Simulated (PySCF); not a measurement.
**Geometry relaxation of C8H16Br2O2Zn (part 1 of 2)**

The run: geometry relaxation of C8H16Br2O2Zn (ZnBr2(THF)2). Method and program: PBE0-D3(BJ)/def2-SVP geometry optimisation, gas phase (PySCF 2.14.0).

It belongs to a series of runs on one base structure; here: donor: NH3 to THF.

Figures and captions count atoms from 1; PySCF's output counts them from 0.

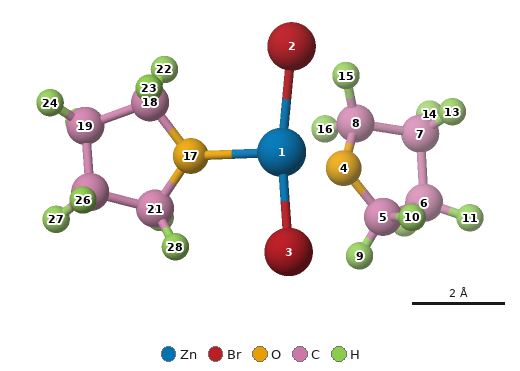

**Figure 1.** The input geometry (ball-and-stick view, seen at a tilt; atoms are numbered from 1 in the order of the input). Sticks mark near contacts. Bond lengths as drawn: Br–Zn 2.28 to 2.33 Å, C–C 1.49 to 1.56 Å, C–H 1.00 to 1.17 Å, C–O 1.39 to 1.48 Å and O–Zn 2.21 Å.

## The input
```
{"job": {"xc": "PBE0", "basis": "def2-SVP", "d3": "d3bj", "grid": 1, "maxiter": 40, "shake": 0.03, "kind": "geom"}, "charge": 0, "multiplicity": 1}
Zn     1.517050    -0.075840     1.052600
Br     0.505500    -0.435790     3.122940
Br     3.100870     0.430190    -0.506440
O      0.229160     1.741290     0.448660
C      0.614350     2.864270    -0.279730
C     -0.501540     3.945550    -0.226320
C     -1.260120     3.515740     1.017380
C     -1.140620     2.020520     0.929490
H      0.893790     2.600740    -1.204570
H      1.512650     3.236340     0.296370
H     -0.117780     4.931580    -0.128190
H     -1.093020     3.856780    -1.092430
H     -0.891760     3.918580     1.894980
H     -2.369060     3.875360     1.017140
H     -1.322920     1.479650     1.911140
H     -1.920290     1.637020     0.257270
O      0.495950    -1.693620    -0.050210
C     -0.154770    -2.809080     0.663210
C     -0.425870    -3.920900    -0.397160
C      0.528200    -3.552630    -1.476680
C      0.576800    -2.050370    -1.458240
H     -1.005110    -2.528400     1.123270
H      0.595290    -3.158380     1.338480
H     -0.323270    -4.889700    -0.016330
H     -1.384250    -3.820990    -0.782450
H      1.550880    -3.932890    -1.229470
H      0.307160    -3.993370    -2.422840
H      1.575180    -1.590740    -1.767220
H     -0.211950    -1.643090    -2.004080
```

The first line tells a small driver script what to run in PySCF; the rest is the geometry in Å.

Run as:
```bash
OMP_NUM_THREADS=2 python <driver script> task.json out
```

## The program's output
```
step   0  E = -7390.16038026  max force = 0.085297
step   1  E = -7390.20709526  max force = 0.022222
step   2  E = -7390.20895666  max force = 0.012357
step   3  E = -7390.21553950  max force = 0.008259
step   4  E = -7390.21670756  max force = 0.015961
step   5  E = -7390.21990050  max force = 0.006155
step   6  E = -7390.22039233  max force = 0.003176
step   7  E = -7390.22104581  max force = 0.003248
step   8  E = -7390.22131248  max force = 0.002726
step   9  E = -7390.22145660  max force = 0.002461
step  10  E = -7390.22159976  max force = 0.001467
step  11  E = -7390.22166289  max force = 0.001054
step  12  E = -7390.22172324  max force = 0.000443
step  13  E = -7390.22173362  max force = 0.000344
optimisation converged
```

## Trajectory as extended XYZ (Å, eV, eV/Å), 14 frames, from step=0 to step=13
```
29
Properties=species:S:1:pos:R:3:forces:R:3 step=0 energy=-201096.50686
Zn    1.5171   -0.0758    1.0526   -1.0768   0.0538  -0.2198
Br    0.5055   -0.4358    3.1229    0.2345   0.0312  -0.1160
Br    3.1009    0.4302   -0.5064    0.4968   0.0892  -0.0908
O     0.2292    1.7413    0.4487   -2.9996  -0.5856   0.9619
C     0.6143    2.8643   -0.2797    0.7420   2.8940   4.3862
C    -0.5015    3.9455   -0.2263    1.0471  -1.8581   1.4678
C    -1.2601    3.5157    1.0174   -2.9522  -0.1889  -2.2263
C    -1.1406    2.0205    0.9295    0.1727  -1.2868   1.5497
H     0.8938    2.6007   -1.2046    1.2266  -1.0740  -4.1172
H     1.5127    3.2363    0.2964   -0.3759   0.0687  -0.9095
H    -0.1178    4.9316   -0.1282    0.5924   1.2051  -0.1349
H    -1.0930    3.8568   -1.0924   -1.1568   0.0375  -1.4397
H    -0.8918    3.9186    1.8950    1.4387   0.8706   2.2397
H    -2.3691    3.8754    1.0171    1.5802  -0.7538  -0.1955
H    -1.3229    1.4796    1.9111    0.5954   0.4740  -0.8971
H    -1.9203    1.6370    0.2573    0.2710  -0.2539  -0.5413
O     0.4960   -1.6936   -0.0502   -1.2261  -1.0899  -0.1556
C    -0.1548   -2.8091    0.6632    3.2780  -1.2786  -3.2625
C    -0.4259   -3.9209   -0.3972    1.3328   2.7273   0.8294
C     0.5282   -3.5526   -1.4767    2.3247  -0.2899   0.5201
C     0.5768   -2.0504   -1.4582    3.2309   0.1649   1.5222
H    -1.0051   -2.5284    1.1233   -3.1901   1.4889   1.9980
H     0.5953   -3.1584    1.3385    0.4677  -0.3181   1.1041
H    -0.3233   -4.8897   -0.0163    0.3588  -1.8649   0.8112
H    -1.3842   -3.8210   -0.7824   -2.5263   0.2082  -0.6972
H     1.5509   -3.9329   -1.2295   -0.3909   0.1436  -0.0088
H     0.3072   -3.9934   -2.4228   -0.4461  -0.2444  -1.1839
H     1.5752   -1.5907   -1.7672   -1.2209  -0.5888  -0.1166
H    -0.2119   -1.6431   -2.0041   -1.8284   1.2183  -1.0775
29
Properties=species:S:1:pos:R:3:forces:R:3 step=1 energy=-201097.77804
Zn    1.4063    0.0216    0.9535   -0.7300  -0.1894  -0.3096
Br    0.3656   -0.5857    2.9390    0.2443   0.2583   0.5004
Br    3.1108    0.4772   -0.5202    0.3858   0.0119   0.0175
O     0.1735    1.7145    0.5023   -0.6599  -0.1006  -0.0877
C     0.6454    2.8379   -0.2426    0.2944   0.9867   0.7610
C    -0.4705    3.8974   -0.2098    0.2782  -0.7676   0.4275
C    -1.2582    3.4753    1.0296   -1.0459   0.3695  -0.3248
C    -1.1646    1.9714    0.9671    0.0079  -0.2943   0.3481
H     0.9450    2.5474   -1.2446    0.1041  -0.2688  -0.3882
H     1.5359    3.2266    0.2933   -0.0655  -0.1794  -0.2897
H    -0.0637    4.9092   -0.1300    0.0180   0.1621  -0.1410
H    -1.0909    3.8100   -1.1060   -0.1731   0.1266  -0.1865
H    -0.8561    3.8990    1.9515    0.4441  -0.0777   0.2562
H    -2.3176    3.8194    1.0068    0.3667  -0.1800  -0.1105
H    -1.3270    1.4409    1.9217    0.3131   0.1347  -0.0840
H    -1.9129    1.5635    0.2646    0.1693  -0.0326  -0.2436
O     0.4569   -1.6555   -0.0909   -0.5360  -0.3154  -0.0140
C    -0.1440   -2.7431    0.6684    0.7837  -0.5018  -1.1427
C    -0.3997   -3.8586   -0.3592   -0.0594   0.7598   0.0411
C     0.5773   -3.5275   -1.4708    0.7469  -0.3988  -0.0033
C     0.5741   -2.0192   -1.4822    0.6435   0.2680   0.6523
H    -1.0528   -2.4137    1.1589   -0.2277   0.2572   0.3285
H     0.6132   -3.0612    1.3924   -0.1513   0.0316   0.3435
H    -0.2822   -4.8558    0.0674    0.0574  -0.2308   0.0931
H    -1.4179   -3.7668   -0.7472   -0.3264  -0.0925  -0.0529
H     1.5936   -3.8898   -1.2211   -0.1243   0.0969   0.1015
H     0.3438   -3.9907   -2.4364   -0.2339   0.0841  -0.1446
H     1.5205   -1.5569   -1.8180   -0.2634  -0.1006  -0.1819
H    -0.2709   -1.6113   -2.0444   -0.2606   0.1829  -0.1657
29
Properties=species:S:1:pos:R:3:forces:R:3 step=2 energy=-201097.82869
Zn    1.3629   -0.0387    1.0131   -0.6354   0.1786  -0.2629
Br    0.5867   -0.0268    3.2054    0.2167  -0.3531  -0.0316
Br    2.9871    0.4242   -0.5572    0.4889  -0.0093  -0.0375
O     0.1624    1.7150    0.5070   -0.2722  -0.1546  -0.3047
C     0.6489    2.8407   -0.2402    0.1351   0.4371   0.1922
C    -0.4686    3.8917   -0.2076    0.1304  -0.4870   0.2045
C    -1.2611    3.4700    1.0302   -0.5680   0.4098   0.0604
C    -1.1663    1.9645    0.9694   -0.0361  -0.0532   0.0144
H     0.9546    2.5419   -1.2587   -0.1012  -0.0953   0.2278
H     1.5379    3.2252    0.2884    0.0590  -0.1512  -0.1331
H    -0.0590    4.9097   -0.1303   -0.0963  -0.0288  -0.1378
H    -1.0960    3.8050   -1.1103    0.0167   0.1428   0.0571
H    -0.8510    3.8967    1.9630    0.2546  -0.2627  -0.1130
H    -2.3094    3.8090    1.0043    0.0109  -0.0245  -0.1006
H    -1.3222    1.4357    1.9183    0.2436   0.0860   0.1290
H    -1.9087    1.5520    0.2611    0.1058   0.0243  -0.1998
O     0.4303   -1.7085   -0.0581   -0.4385  -0.1381   0.2958
C    -0.1807   -2.8210    0.6427    0.4356  -0.0620  -0.4382
C    -0.4073   -3.8948   -0.4252   -0.3582   0.2586  -0.0385
C     0.6035   -3.5283   -1.5015    0.4313  -0.3356  -0.0400
C     0.5878   -2.0194   -1.4541    0.1435   0.2516   0.2529
H    -1.1145   -2.4998    1.1307    0.1949   0.0759   0.0898
H     0.5576   -3.1636    1.3834   -0.1936   0.0681   0.2447
H    -0.2987   -4.9155   -0.0264   -0.0058   0.0811  -0.0391
H    -1.4276   -3.7894   -0.8390    0.0857  -0.1316   0.0791
H     1.6113   -3.8963   -1.2398   -0.0436   0.0623   0.1357
H     0.3927   -3.9571   -2.4949   -0.1998   0.1732   0.0714
H     1.5309   -1.5430   -1.7518   -0.0632   0.0303  -0.2263
H    -0.2558   -1.5904   -2.0268    0.0594   0.0074   0.0483
29
Properties=species:S:1:pos:R:3:forces:R:3 step=3 energy=-201098.00782
Zn    1.3672   -0.0347    1.0244   -0.4247   0.2120  -0.3774
Br    0.7161   -0.1659    3.2538    0.0535  -0.1160  -0.1522
Br    3.0846    0.4302   -0.4801    0.2150  -0.0427   0.1034
O     0.1179    1.6810    0.4423    0.0762  -0.2311  -0.0243
C     0.6292    2.8234   -0.2571   -0.0160   0.0523  -0.0513
C    -0.4863    3.8678   -0.2114    0.1277  -0.1124   0.0447
C    -1.2930    3.4469    1.0128   -0.0543   0.1378   0.1052
C    -1.1931    1.9404    0.9304   -0.1574  -0.2133   0.0528
H     0.9177    2.5213   -1.2757   -0.0073   0.0256   0.0526
H     1.5383    3.1591    0.2639    0.0356   0.0121  -0.0111
H    -0.0762    4.8842   -0.1339   -0.0674   0.0312  -0.0652
H    -1.1156    3.8093   -1.1139    0.0506   0.0329  -0.0121
H    -0.8422    3.8314    1.9439    0.0788  -0.1300  -0.0601
H    -2.3345    3.7980    0.9943   -0.0173  -0.0025  -0.0500
H    -1.3073    1.4114    1.8858    0.0308   0.0123   0.0789
H    -1.9337    1.5342    0.2153    0.0019   0.0034  -0.0005
O     0.4243   -1.6710   -0.0435   -0.0955   0.1562   0.1835
C    -0.1707   -2.7830    0.6501    0.0677   0.0425  -0.0438
C    -0.4067   -3.8483   -0.4140   -0.1289   0.0514   0.0174
C     0.6255   -3.4899   -1.4737    0.1233  -0.1193  -0.1389
C     0.5959   -1.9761   -1.4345    0.0845   0.0161   0.0879
H    -1.0933   -2.4435    1.1435    0.0482  -0.0040   0.0663
H     0.5436   -3.1168    1.4178   -0.0474   0.0116   0.0908
H    -0.3023   -4.8677   -0.0138    0.0075   0.0348  -0.0176
H    -1.4232   -3.7539   -0.8345    0.0617  -0.0277   0.0424
H     1.6278   -3.8544   -1.1928   -0.0275   0.0391   0.0684
H     0.4009   -3.9089   -2.4663   -0.0562   0.0867   0.0178
H     1.5257   -1.4930   -1.7602    0.0083   0.0542  -0.0484
H    -0.2537   -1.5623   -2.0091    0.0284  -0.0133   0.0411
29
Properties=species:S:1:pos:R:3:forces:R:3 step=4 energy=-201098.03960
Zn    1.2964    0.1073    0.9056    0.4833  -0.7597  -0.0794
Br    0.5867   -0.2083    3.0928    0.1055  -0.1587   0.3726
Br    3.2128    0.4834   -0.4034   -0.0918  -0.1200   0.2078
O     0.1115    1.5933    0.4093   -0.4553   0.8207  -0.3406
C     0.6314    2.7518   -0.2606   -0.0071   0.1357  -0.2075
C    -0.4795    3.7915   -0.2033    0.0556   0.1027  -0.0090
C    -1.2925    3.3695    1.0141    0.2832  -0.1891  -0.0428
C    -1.1912    1.8574    0.9222   -0.5385  -0.0940   0.1559
H     0.9056    2.4553   -1.2766    0.0912   0.0168  -0.2042
H     1.5548    3.0590    0.2503   -0.0112   0.0686   0.0723
H    -0.0751    4.8090   -0.1288    0.0147   0.0640   0.0143
H    -1.1072    3.7576   -1.1052    0.0122  -0.0765  -0.1018
H    -0.8065    3.7182    1.9359   -0.0195   0.0363   0.1021
H    -2.3299    3.7330    1.0004    0.0301  -0.0383   0.0178
H    -1.2739    1.3372    1.8887   -0.0599  -0.0148  -0.1021
H    -1.9351    1.4587    0.2062    0.0239  -0.0518   0.1121
O     0.3920   -1.5675   -0.0583    0.1148   0.1484  -0.0017
C    -0.1613   -2.6780    0.6619   -0.0683   0.0043   0.1843
C    -0.3972   -3.7641   -0.3766    0.1401   0.0101   0.0651
C     0.6333   -3.4205   -1.4450   -0.0920   0.1082  -0.0860
C     0.5773   -1.9043   -1.4347    0.0702  -0.0512  -0.0754
H    -1.0713   -2.3387    1.1672   -0.1671   0.0166   0.0692
H     0.5467   -2.9777    1.4498    0.0918  -0.0002  -0.0616
H    -0.2757   -4.7728    0.0374    0.0291  -0.0490   0.0597
H    -1.4144   -3.7014   -0.7871   -0.0785   0.0580  -0.0629
H     1.6373   -3.7658   -1.1534    0.0111  -0.0029  -0.0001
H     0.3879   -3.8451   -2.4271    0.0564  -0.0151  -0.0663
H     1.4860   -1.4042   -1.7990    0.0360   0.0144   0.0900
H    -0.2867   -1.5303   -2.0086   -0.0601   0.0165  -0.0814
29
Properties=species:S:1:pos:R:3:forces:R:3 step=5 energy=-201098.12648
Zn    1.3446    0.0309    0.9605   -0.0756   0.0340  -0.2827
Br    0.6194   -0.3052    3.1435    0.0622  -0.0274   0.1668
Br    3.2860    0.3944   -0.3040   -0.1988  -0.0352   0.1788
O     0.0792    1.6189    0.3704    0.2727  -0.2592  -0.0440
C     0.6091    2.7783   -0.2936   -0.0216  -0.1576   0.0315
C    -0.4974    3.8138   -0.2205   -0.0755   0.1567   0.0107
C    -1.3047    3.3758    1.0014    0.1510  -0.0763  -0.0503
C    -1.2217    1.8635    0.9027   -0.0531   0.1221  -0.0464
H     0.8868    2.4917   -1.3146    0.0381   0.0088  -0.1271
H     1.5326    3.0823    0.2230   -0.0309   0.0269   0.0578
H    -0.0929    4.8317   -0.1364   -0.0265   0.0378   0.0259
H    -1.1233    3.7868   -1.1252   -0.0215  -0.0535  -0.0386
H    -0.8088    3.7143    1.9235   -0.0422   0.0260   0.0580
H    -2.3401    3.7407    0.9989   -0.0067   0.0499   0.0272
H    -1.2966    1.3369    1.8665   -0.0080  -0.0011  -0.0735
H    -1.9727    1.4666    0.1958   -0.0248  -0.0440   0.0605
O     0.4161   -1.5801   -0.0454    0.0886   0.3165   0.0574
C    -0.1466   -2.6830    0.6769   -0.0514  -0.0772   0.0978
C    -0.3890   -3.7618   -0.3682    0.1102  -0.0455   0.0146
C     0.6381   -3.4177   -1.4446   -0.0971   0.0691  -0.0211
C     0.5947   -1.9021   -1.4265   -0.0170  -0.0680  -0.0513
H    -1.0532   -2.3401    1.1924   -0.0791   0.0037  -0.0109
H     0.5669   -2.9892    1.4579    0.0567  -0.0130  -0.0599
H    -0.2670   -4.7729    0.0433    0.0146  -0.0158   0.0175
H    -1.4087   -3.6938   -0.7745   -0.0493   0.0448  -0.0397
H     1.6411   -3.7673   -1.1553    0.0192  -0.0185  -0.0122
H     0.3903   -3.8365   -2.4295    0.0412  -0.0176  -0.0250
H     1.5079   -1.4068   -1.7862    0.0369   0.0106   0.0987
H    -0.2672   -1.5146   -1.9982   -0.0124   0.0031  -0.0205
29
Properties=species:S:1:pos:R:3:forces:R:3 step=6 energy=-201098.13987
Zn    1.2772    0.0227    1.0324    0.0133  -0.0078  -0.1516
Br    0.6763   -0.3384    3.2580    0.0084   0.0075  -0.0875
Br    3.1931    0.3977   -0.2418    0.0988  -0.0250   0.0797
O     0.0985    1.6020    0.3287   -0.1633  -0.1192   0.0953
C     0.6170    2.7724   -0.3259    0.1180  -0.0261   0.0252
C    -0.4933    3.8091   -0.2385   -0.0170   0.0087   0.0055
C    -1.2871    3.3577    0.9856    0.0149  -0.0568  -0.0394
C    -1.2037    1.8465    0.8715   -0.0081   0.1210  -0.0268
H     0.8982    2.5001   -1.3519    0.0134   0.0142  -0.0398
H     1.5356    3.0786    0.1997   -0.0355  -0.0013  -0.0028
H    -0.0966    4.8296   -0.1429    0.0093   0.0008  -0.0062
H    -1.1222    3.7843   -1.1420   -0.0317  -0.0337   0.0007
H    -0.7912    3.6921    1.9100   -0.0131   0.0015   0.0244
H    -2.3240    3.7239    0.9946    0.0324   0.0066   0.0212
H    -1.2745    1.3137    1.8307    0.0027  -0.0173  -0.0024
H    -1.9631    1.4509    0.1741   -0.0025  -0.0272   0.0037
O     0.3824   -1.5662   -0.0108   -0.0680   0.1598   0.0146
C    -0.1794   -2.6895    0.6835   -0.0297  -0.0483   0.0663
C    -0.3908   -3.7556   -0.3823    0.0389  -0.0179   0.0035
C     0.6491   -3.3834   -1.4360   -0.0110   0.0564   0.0506
C     0.5915   -1.8683   -1.3945    0.0684  -0.0347  -0.0596
H    -1.1010   -2.3672    1.1877   -0.0407  -0.0072  -0.0046
H     0.5306   -3.0000    1.4654    0.0334  -0.0109  -0.0159
H    -0.2633   -4.7706    0.0184    0.0029  -0.0091   0.0036
H    -1.4045   -3.6909   -0.8065   -0.0264   0.0277  -0.0129
H     1.6494   -3.7292   -1.1301    0.0094   0.0073  -0.0233
H     0.4308   -3.7930   -2.4320    0.0089   0.0081  -0.0088
H     1.5127   -1.3610   -1.7176   -0.0156  -0.0014   0.0626
H    -0.2582   -1.4805   -1.9845   -0.0105   0.0246   0.0249
```

Timing: the PBE0-D3(BJ)/def2-SVP geometry optimisation behind this (29 atoms in its input) took 7.6 min of wall time on 2 threads of AMD EPYC 9R45, with a peak memory of 3.6 GiB. The host was shared with other jobs.
